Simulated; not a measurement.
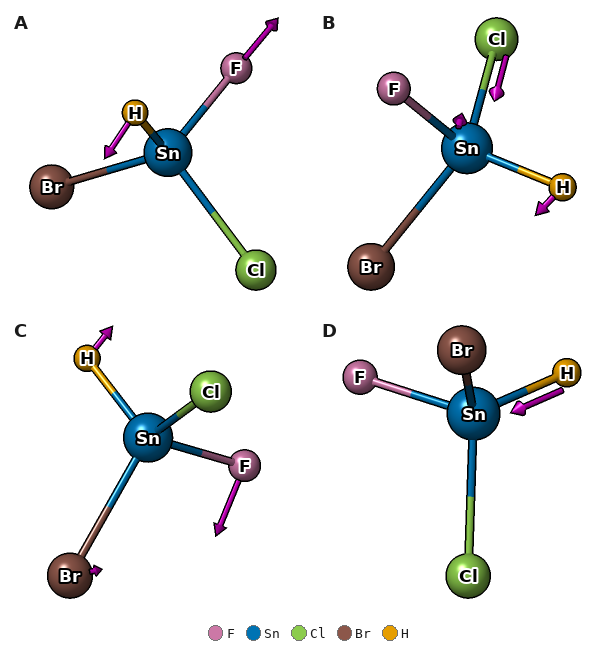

4 normal modes of one molecule or complex, as arrows. Harmonic vibrations computed with RKS PBE0-D4/def2-TZVP, core potentials on Sn at a stationary point of the same level.

### Match the panels to the wavenumbers 135 cm⁻¹, 392 cm⁻¹, 642 cm⁻¹, 2000 cm⁻¹.

A: 642 cm⁻¹, Sn–F stretching
B: 392 cm⁻¹, Sn–Cl stretching
C: 135 cm⁻¹, Br–Sn–F bending
D: 2000 cm⁻¹, Sn–H stretching

Run time: the PBE0-D4/def2-TZVP vibrational analysis behind this (5 atoms in its input) needed 2 min of wall time on 4 threads of Arm Neoverse N1. The host was shared, so the time is rough. The program was a development build.
